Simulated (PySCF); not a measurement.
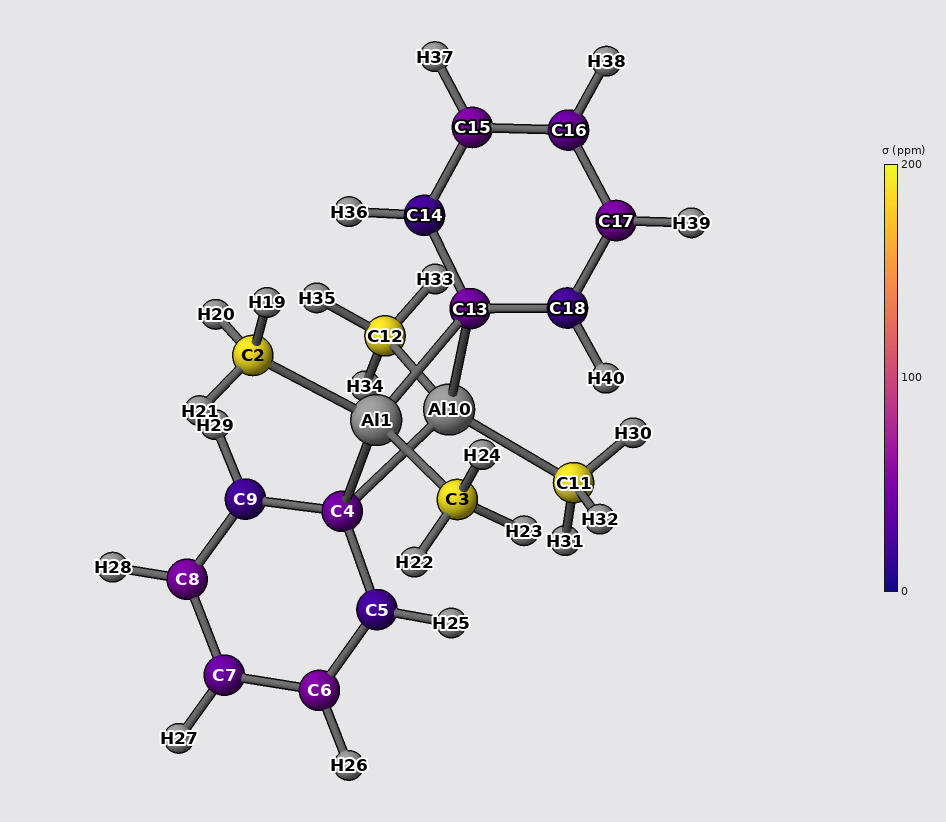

Atoms are coloured by their isotropic NMR shieldings (C only, the others grey). Computed geometry: PBE0-D3(BJ)/def2-SVP optimisation. No frequency run is at hand to confirm it as a minimum. Properties computed with GIAO PBE0/pcSseg-1 (pcSseg-2 on Al) NMR shielding, non-relativistic, gas phase (PySCF 2.14.0).

> Which C atom is the most shielded (lowest chemical shift)?

C3, C11 (190.1 to 190.2 ppm).

> Which C atom is the least shielded (highest chemical shift)?

C9, C14 (22.6 ppm).

> How wide is the range of C shifts?

167.6 ppm.

Give the isotropic NMR shieldings of the C atoms atom by atom.

| atom | σ (ppm) |
| --- | --- |
| C2 | 189.5 |
| C3 | 190.2 |
| C4 | 46.8 |
| C5 | 23.3 |
| C6 | 52.0 |
| C7 | 43.6 |
| C8 | 52.2 |
| C9 | 22.6 |
| C11 | 190.1 |
| C12 | 189.4 |
| C13 | 46.9 |
| C14 | 22.6 |
| C15 | 52.2 |
| C16 | 43.6 |
| C17 | 52.0 |
| C18 | 23.3 |

The PBE0/pcSseg-1 Al:pcSseg-2 NMR shielding run behind this (40 atoms in its input) needed 3 min of wall time on 2 threads of Intel Xeon 6975P-C, with a peak memory of 4.8 GiB. The host was shared with other jobs.
